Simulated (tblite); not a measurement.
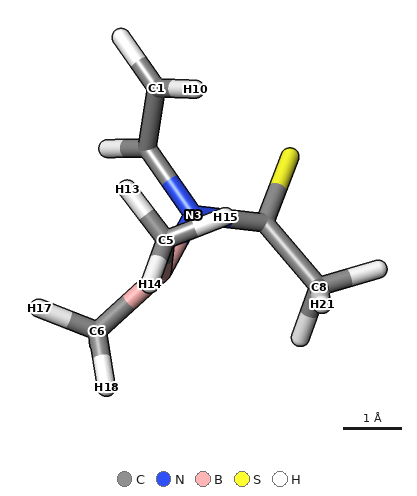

Fig. 1: The starting structure (stick view, seen at a tilt; atoms are numbered from 1 in the order of the input).

## Geometry relaxation, with input and output: C$_{6}$H$_{12}$BNS (part 1 of 4)

C$_{6}$H$_{12}$BNS, SMILES C=CN(B(C)C)C(C)=S, computed with GFN2-xTB geometry optimisation, gas phase (tblite 0.8.0).

It belongs to a series of runs on one base structure; here: constitutional isomer.

The program's output
```
step      E/eV     max force
  0    -716.04295    2.501
  1    -716.37277    1.468
  2    -716.53124    0.907
  3    -716.63207    0.575
  4    -716.65617    0.466
  5    -716.67128    0.358
  6    -716.68630    0.287
  7    -716.69960    0.285
  8    -716.70519    0.205
  9    -716.71222    0.165
 10    -716.71858    0.230
 11    -716.72504    0.244
 12    -716.73024    0.166
 13    -716.73443    0.156
 14    -716.73787    0.158
 15    -716.74137    0.182
 16    -716.74530    0.146
 17    -716.74969    0.151
 18    -716.75453    0.169
 19    -716.75991    0.218
 20    -716.76576    0.222
 21    -716.77168    0.166
 22    -716.77713    0.196
 23    -716.78214    0.196
 24    -716.78730    0.194
 25    -716.79236    0.195
 26    -716.79644    0.156
 27    -716.79970    0.124
 28    -716.80295    0.137
 29    -716.80661    0.175
 30    -716.81018    0.153
 31    -716.81282    0.120
 32    -716.81471    0.125
 33    -716.81708    0.167
 34    -716.82083    0.260
 35    -716.82541    0.269
 36    -716.82945    0.171
 37    -716.83252    0.104
 38    -716.83485    0.121
 39    -716.83712    0.167
 40    -716.83913    0.132
 41    -716.84048    0.078
 42    -716.84166    0.083
 43    -716.84338    0.155
 44    -716.84593    0.201
 45    -716.84870    0.158
 46    -716.85091    0.107
 47    -716.85278    0.097
 48    -716.85517    0.211
 49    -716.85932    0.310
 50    -716.86648    0.313
 51    -716.87362    0.165
 52    -716.87829    0.198
 53    -716.88313    0.276
 54    -716.88820    0.266
 55    -716.89610    0.221
 56    -716.90151    0.142
 57    -716.90663    0.205
 58    -716.91541    0.235
 59    -716.92463    0.283
 60    -716.92896    0.442
 61    -716.93742    0.266
 62    -716.94388    0.184
 63    -716.95122    0.199
 64    -716.95935    0.260
 65    -716.96509    0.223
 66    -716.96979    0.138
 67    -716.97301    0.135
 68    -716.97538    0.120
 69    -716.97851    0.143
 70    -716.98166    0.126
 71    -716.98410    0.126
 72    -716.98596    0.097
 73    -716.98733    0.080
 74    -716.98839    0.072
 75    -716.98938    0.083
 76    -716.99052    0.082
 77    -716.99203    0.137
 78    -716.99418    0.115
 79    -716.99711    0.158
 80    -717.00151    0.199
 81    -717.00654    0.268
 82    -717.01707    0.217
 83    -717.02590    0.343
 84    -717.03823    0.280
 85    -717.04309    0.358
 86    -717.05280    0.278
 87    -717.05938    0.233
 88    -717.06840    0.264
 89    -717.07527    0.226
 90    -717.08160    0.237
 91    -717.08666    0.234
 92    -717.08899    0.292
 93    -717.09530    0.139
 94    -717.09975    0.131
 95    -717.10655    0.215
 96    -717.11212    0.183
 97    -717.12095    0.250
 98    -717.13196    0.285
 99    -717.13941    0.238
100    -717.14606    0.171
101    -717.14971    0.147
102    -717.15353    0.180
103    -717.15541    0.134
104    -717.15756    0.107
105    -717.15915    0.089
106    -717.16107    0.095
107    -717.16233    0.090
108    -717.16326    0.081
109    -717.16407    0.084
110    -717.16488    0.074
111    -717.16560    0.058
112    -717.16615    0.045
113    -717.16663    0.045
114    -717.16708    0.045
115    -717.16751    0.045
116    -717.16792    0.048
117    -717.16837    0.063
118    -717.16889    0.056
119    -717.16949    0.055
120    -717.17015    0.052
121    -717.17089    0.056
122    -717.17175    0.067
123    -717.17273    0.069
124    -717.17376    0.074
125    -717.17482    0.085
126    -717.17597    0.087
127    -717.17729    0.092
128    -717.17902    0.075
129    -717.18066    0.085
130    -717.18171    0.068
131    -717.18242    0.054
132    -717.18287    0.042
133    -717.18318    0.041
134    -717.18348    0.044
135    -717.18377    0.044
136    -717.18402    0.032
137    -717.18417    0.030
138    -717.18433    0.041
139    -717.18453    0.042
140    -717.18478    0.033
141    -717.18504    0.039
142    -717.18531    0.034
143    -717.18559    0.040
144    -717.18588    0.037
145    -717.18616    0.033
146    -717.18637    0.031
147    -717.18655    0.030
148    -717.18670    0.029
149    -717.18683    0.024
150    -717.18692    0.018
151    -717.18699    0.018
152    -717.18705    0.022
153    -717.18712    0.023
154    -717.18718    0.019
155    -717.18724    0.019
156    -717.18730    0.020
157    -717.18738    0.027
158    -717.18749    0.035
159    -717.18765    0.034
160    -717.18790    0.041
161    -717.18825    0.043
162    -717.18865    0.037
163    -717.18898    0.040
164    -717.18920    0.038
165    -717.18938    0.039
166    -717.18963    0.047
167    -717.19003    0.058
168    -717.19075    0.067
169    -717.19131    0.079
170    -717.19181    0.081
171    -717.19238    0.076
172    -717.19290    0.042
173    -717.19337    0.049
174    -717.19384    0.037
175    -717.19399    0.049
176    -717.19426    0.033
177    -717.19436    0.027
178    -717.19456    0.020
179    -717.19463    0.037
180    -717.19471    0.024
181    -717.19476    0.018
182    -717.19481    0.015
183    -717.19484    0.016
184    -717.19491    0.020
185    -717.19500    0.020
186    -717.19509    0.024
187    -717.19518    0.026
188    -717.19527    0.022
189    -717.19535    0.019
190    -717.19541    0.016
191    -717.19546    0.016
192    -717.19550    0.016
193    -717.19557    0.019
194    -717.19565    0.024
195    -717.19578    0.032
196    -717.19596    0.038
197    -717.19619    0.036
198    -717.19642    0.037
199    -717.19663    0.034
200    -717.19679    0.030
201    -717.19694    0.031
202    -717.19710    0.024
203    -717.19724    0.022
204    -717.19734    0.018
205    -717.19740    0.016
206    -717.19743    0.014
207    -717.19745    0.011
208    -717.19746    0.009
```

Trajectory as extended XYZ (Å, eV, eV/Å), 39 of the 209 frames kept, from step=0 to step=208
```
21
Properties=species:S:1:pos:R:3:forces:R:3 step=0 energy=-716.04295
C    -0.9053    2.2583   -0.8546   -0.8330   0.5540  -1.1410
C    -0.4634    1.1338   -1.3714    0.6730  -0.5420   1.3430
N     0.2588    0.2660   -0.4582    2.0310  -1.2200   0.3440
B    -0.5309   -0.7362    0.3847   -1.1220   1.3570  -1.1950
C    -1.3406   -0.0363    1.5899    1.6240   0.2720  -1.0550
C    -1.0767   -2.0663   -0.2991    0.4630  -0.4870   0.2830
C     1.6600    0.3952   -0.4007   -2.3330   0.5290  -0.7280
C     2.5469   -0.3986    0.4691    0.2780  -0.5960   1.1310
S     2.3640    1.5122   -1.3645    0.2970   0.4660  -0.4650
H    -0.7518    2.4943    0.1810   -0.0610   0.2970  -0.1200
H    -1.4584    2.9155   -1.5464    0.3520  -0.1000   0.8780
H    -0.6174    0.8629   -2.4047    0.2820  -0.3080   0.1170
H    -2.0646    0.6328    1.0773    0.2150  -0.6100   0.6600
H    -1.7872   -0.7882    2.2210   -0.2360   0.4910   0.3700
H    -0.5937    0.6362    2.0821   -1.0110  -0.6040   0.2130
H    -0.4792   -2.3780   -1.1615   -0.1370   0.1110   0.0780
H    -2.1224   -1.9314   -0.6647    0.8090  -0.1620   0.5570
H    -1.0200   -2.9173    0.4221   -0.4470   0.5900  -0.5540
H     2.7293   -1.3901    0.0146    0.0190   0.4070   0.1720
H     3.5302    0.1334    0.6029   -1.0240  -0.5580  -0.2730
H     2.1136   -0.5810    1.4808    0.1610   0.1110  -0.6160
21
Properties=species:S:1:pos:R:3:forces:R:3 step=5 energy=-716.67128
C    -0.9211    2.2423   -0.8685    0.0060  -0.0300  -0.0230
C    -0.4311    1.1016   -1.3155   -0.0400   0.2310   0.0940
N     0.3164    0.2109   -0.4772    0.0470  -0.0150   0.0040
B    -0.5953   -0.6762    0.2848    0.2410   0.0690   0.1390
C    -1.2854   -0.0477    1.5455   -0.0010   0.1560  -0.0090
C    -1.0381   -2.0604   -0.2996   -0.0400  -0.1150  -0.1150
C     1.6439    0.4128   -0.4226   -0.0840   0.0290  -0.1790
C     2.5118   -0.4067    0.4769    0.0960  -0.1130   0.1120
S     2.3666    1.5373   -1.3919    0.0110   0.0720  -0.0510
H    -0.7671    2.5327    0.1523   -0.0200   0.1650   0.1340
H    -1.4514    2.9295   -1.5068    0.0340  -0.1060   0.0400
H    -0.5700    0.8227   -2.3469    0.1550  -0.2960  -0.1290
H    -2.0592    0.5941    1.1306   -0.1970   0.1190   0.0540
H    -1.7804   -0.7289    2.2231    0.0100  -0.1950   0.0610
H    -0.6414    0.6105    2.1210    0.0760  -0.0220   0.0620
H    -0.4737   -2.3756   -1.1684    0.1230  -0.0570  -0.0990
H    -2.0730   -1.9466   -0.6216   -0.0880  -0.0170  -0.0350
H    -1.0515   -2.8877    0.4083    0.0730   0.1400   0.0720
H     2.7259   -1.3736    0.0220   -0.1360  -0.0720  -0.0360
H     3.4669    0.1050    0.5840   -0.0390   0.0290   0.0010
H     2.0982   -0.5790    1.4700   -0.2280   0.0280  -0.0980
21
Properties=species:S:1:pos:R:3:forces:R:3 step=11 energy=-716.72504
C    -0.9168    2.2435   -0.8594   -0.0110  -0.0060  -0.0380
C    -0.4177    1.1049   -1.3043   -0.0680  -0.0140  -0.0160
N     0.3325    0.2166   -0.4646   -0.0120   0.2220  -0.1010
B    -0.5791   -0.6626    0.2917   -0.0140   0.0570  -0.1180
C    -1.2919   -0.0345    1.5467   -0.0460  -0.0420   0.0720
C    -1.0247   -2.0469   -0.3150    0.0200   0.0000   0.0200
C     1.6554    0.4130   -0.4562    0.0950   0.0230   0.0430
C     2.4960   -0.4167    0.4618   -0.0490  -0.0110  -0.0340
S     2.3716    1.5556   -1.4112   -0.0320  -0.0710  -0.0070
H    -0.7767    2.5730    0.1609    0.0020  -0.0980  -0.1460
H    -1.4565    2.9142   -1.5055    0.0250  -0.0550  -0.0240
H    -0.5174    0.7611   -2.3319   -0.0140   0.1450   0.1450
H    -2.0932    0.6100    1.1803    0.0140  -0.0220   0.0500
H    -1.7542   -0.7572    2.2111   -0.0110  -0.0700   0.0170
H    -0.6390    0.6000    2.1396    0.0340   0.0290   0.0190
H    -0.4552   -2.3882   -1.1753    0.0620   0.0700   0.0180
H    -2.0647   -1.9571   -0.6324    0.0030   0.0200  -0.0160
H    -1.0230   -2.8436    0.4226    0.0360  -0.0550   0.0840
H     2.6821   -1.3940    0.0196    0.0070  -0.0450  -0.0320
H     3.4467    0.0924    0.5944    0.0440  -0.0860   0.0460
H     2.0167   -0.5666    1.4267   -0.0840   0.0110   0.0200
21
Properties=species:S:1:pos:R:3:forces:R:3 step=16 energy=-716.74530
C    -0.9254    2.2499   -0.8735   -0.0310   0.0190   0.0010
C    -0.4205    1.1118   -1.2997    0.0600   0.0280  -0.0900
N     0.3405    0.2540   -0.4529   -0.0310  -0.0710  -0.0020
B    -0.5824   -0.6330    0.2789   -0.0180  -0.0680   0.1110
C    -1.2941   -0.0406    1.5590    0.0090  -0.0050  -0.0100
C    -1.0092   -2.0362   -0.3104    0.0560   0.0800   0.0020
C     1.6684    0.4217   -0.4662   -0.0160  -0.0190  -0.0050
C     2.4803   -0.4316    0.4550   -0.0460   0.0200  -0.0110
S     2.3813    1.5510   -1.4336    0.0590  -0.0440  -0.0150
H    -0.7783    2.5687    0.1417   -0.0440   0.0880   0.0630
H    -1.4660    2.9020   -1.5294   -0.0740   0.0870  -0.0570
H    -0.5065    0.7716   -2.3204   -0.0440  -0.0100  -0.1390
H    -2.1065    0.6085    1.2269   -0.0040  -0.0540   0.0340
H    -1.7386   -0.7940    2.2068    0.0630   0.0610  -0.0250
H    -0.6351    0.5931    2.1506   -0.0260  -0.0690   0.0420
H    -0.4273   -2.3720   -1.1655    0.0400   0.0260   0.0450
H    -2.0483   -1.9593   -0.6414    0.0670  -0.0330   0.0480
H    -0.9931   -2.8241    0.4436    0.0010   0.0770  -0.0650
H     2.6561   -1.4129    0.0121   -0.0490   0.0250   0.0140
H     3.4430    0.0476    0.6186   -0.0250  -0.0620   0.0350
H     1.9530   -0.5593    1.3995    0.0530  -0.0750   0.0230
21
Properties=species:S:1:pos:R:3:forces:R:3 step=22 energy=-716.77713
C    -0.9579    2.2768   -0.9155    0.0000   0.0590  -0.0500
C    -0.4136    1.1542   -1.3399   -0.0600   0.0080   0.0660
N     0.3334    0.3082   -0.4678    0.0280  -0.0180   0.0440
B    -0.5709   -0.5842    0.2905   -0.0150   0.0930  -0.0580
C    -1.2877   -0.0523    1.5893    0.0650   0.0120   0.0500
C    -0.9490   -1.9891   -0.2989   -0.0050  -0.1180   0.0170
C     1.6696    0.4251   -0.4829   -0.0420  -0.0220   0.0160
C     2.4282   -0.4631    0.4521    0.0020  -0.1140   0.0800
S     2.4310    1.4956   -1.4769    0.0430  -0.0350   0.0130
H    -0.8251    2.6078    0.1008   -0.0540   0.0260  -0.0270
H    -1.5112    2.9145   -1.5800   -0.0180   0.0290   0.0090
H    -0.5076    0.8025   -2.3595    0.0630   0.0130  -0.0220
H    -2.1367    0.5776    1.3246    0.0530   0.0300  -0.0460
H    -1.6854   -0.8500    2.2072   -0.0220  -0.0850   0.0420
H    -0.6328    0.5531    2.2089    0.0120   0.1010   0.0360
H    -0.3346   -2.3170   -1.1305    0.0280  -0.0010  -0.0610
H    -1.9855   -1.9733   -0.6368    0.0060   0.0770  -0.0770
H    -0.9294   -2.7625    0.4630    0.0870  -0.0920   0.0790
H     2.5719   -1.4418   -0.0036   -0.0400  -0.0600  -0.0580
H     3.4155   -0.0651    0.6796   -0.1050   0.1250  -0.1080
H     1.8690   -0.6000    1.3757   -0.0250  -0.0270   0.0540
21
Properties=species:S:1:pos:R:3:forces:R:3 step=27 energy=-716.79970
C    -0.9788    2.3094   -0.9542   -0.0690  -0.0100   0.0350
C    -0.4202    1.1851   -1.3598    0.0120   0.0680   0.0130
N     0.3189    0.3455   -0.4725   -0.0830   0.0860   0.0140
B    -0.5690   -0.5511    0.2979    0.0640  -0.0710   0.0450
C    -1.2683   -0.0601    1.6242   -0.0090  -0.0020  -0.0250
C    -0.9025   -1.9770   -0.2850    0.0370   0.0350  -0.0150
C     1.6583    0.4109   -0.4845   -0.0660  -0.0260  -0.0100
C     2.3803   -0.5056    0.4574   -0.0560   0.0380  -0.0580
S     2.4770    1.4311   -1.4874   -0.0380  -0.0470   0.0500
H    -0.8809    2.6487    0.0637    0.0070  -0.0220  -0.0020
H    -1.5493    2.9391   -1.6130    0.0530  -0.0340  -0.0710
H    -0.4873    0.8334   -2.3856    0.0700   0.0370   0.0960
H    -2.1294    0.5604    1.3719    0.0220  -0.0050  -0.0070
H    -1.6475   -0.8928    2.2145    0.0240   0.0900   0.0190
H    -0.6321    0.5542    2.2585    0.0070  -0.0210  -0.0320
H    -0.2715   -2.2823   -1.1156    0.0210  -0.0110   0.0190
H    -1.9304   -1.9638   -0.6537    0.0330  -0.0520   0.0460
H    -0.8611   -2.7477    0.4835   -0.0330  -0.0050  -0.0760
H     2.5028   -1.4764   -0.0250    0.0490   0.0030   0.0530
H     3.3630   -0.0978    0.6831   -0.0190  -0.0540  -0.0480
H     1.8190   -0.6465    1.3810   -0.0250   0.0010  -0.0450
21
Properties=species:S:1:pos:R:3:forces:R:3 step=33 energy=-716.81708
C    -1.0224    2.3458   -0.9844    0.0300   0.0130   0.0200
C    -0.4226    1.2367   -1.3634    0.0410  -0.0420  -0.0070
N     0.2882    0.4078   -0.4542    0.0190  -0.0660   0.0460
B    -0.5506   -0.5274    0.3197   -0.1250  -0.1060   0.0330
C    -1.2501   -0.0662    1.6537   -0.0230  -0.0070   0.0170
C    -0.8379   -1.9593   -0.2757    0.0140  -0.0130   0.0120
C     1.6260    0.3902   -0.4956    0.0920  -0.0120  -0.0050
C     2.3147   -0.5478    0.4449    0.0190  -0.0180  -0.0120
S     2.5027    1.3594   -1.4945   -0.0400   0.0660  -0.0960
H    -0.9463    2.6876    0.0318   -0.1020   0.0510   0.0640
H    -1.5694    2.9532   -1.6785   -0.0210   0.0680  -0.0400
H    -0.4318    0.8795   -2.3856    0.0250   0.0340  -0.0520
H    -2.1225    0.5451    1.4192    0.0170  -0.0100  -0.0120
H    -1.6047   -0.9122    2.2389   -0.0190   0.0680   0.0240
H    -0.6187    0.5484    2.2920    0.0220   0.0080  -0.0410
H    -0.1888   -2.2494   -1.0986    0.0040   0.0250   0.0210
H    -1.8619   -1.9735   -0.6557    0.0390   0.0110   0.0020
H    -0.7989   -2.7383    0.4827    0.0200  -0.0200  -0.0100
H     2.4440   -1.5188   -0.0311   -0.0230  -0.0410  -0.0320
H     3.3018   -0.1578    0.6753    0.0360  -0.0090   0.0460
H     1.7402   -0.6858    1.3587   -0.0240   0.0020   0.0220
21
Properties=species:S:1:pos:R:3:forces:R:3 step=38 energy=-716.83485
C    -1.0403    2.3726   -0.9938   -0.0510  -0.0260   0.0100
C    -0.4133    1.2663   -1.3458    0.0000   0.0570   0.0320
N     0.2707    0.4205   -0.4278   -0.0030  -0.0330  -0.0780
B    -0.5569   -0.5397    0.3431    0.0980   0.0680  -0.0230
C    -1.2465   -0.0667    1.6739    0.0180   0.0170  -0.0330
C    -0.7931   -1.9690   -0.2653   -0.0390  -0.0400   0.0060
C     1.6106    0.3673   -0.5066   -0.0690   0.0130  -0.0090
C     2.2885   -0.5823    0.4316    0.0080   0.0140   0.0120
S     2.4699    1.3333   -1.5273   -0.0290  -0.0470   0.0050
H    -1.0527    2.7260    0.0235   -0.0230  -0.0570   0.0050
H    -1.5569    2.9753   -1.7216    0.0630  -0.0300   0.0220
H    -0.3637    0.9407   -2.3802    0.0430   0.0210   0.0370
H    -2.1122    0.5439    1.4206   -0.0150   0.0650   0.0500
H    -1.6035   -0.8829    2.2947   -0.0190  -0.0230  -0.0010
H    -0.5888    0.5562    2.2764   -0.0580   0.0550   0.0050
H    -0.1297   -2.2246   -1.0870    0.0080  -0.0010   0.0040
H    -1.8111   -1.9845   -0.6558   -0.0390  -0.0140  -0.0740
H    -0.7600   -2.7698    0.4680    0.0580  -0.0190   0.0540
H     2.4092   -1.5595   -0.0384   -0.0080   0.0520  -0.0180
H     3.2757   -0.1997    0.6794    0.0060  -0.0450   0.0040
H     1.6951   -0.7065    1.3378    0.0490  -0.0250  -0.0100
```

Timing: the GFN2-xTB geometry optimisation behind this (21 atoms in its input) needed 3 s of wall time on one thread of Arm Neoverse N1, with a peak memory of 0.18 GiB. The host was shared with other jobs, which can slow a run.
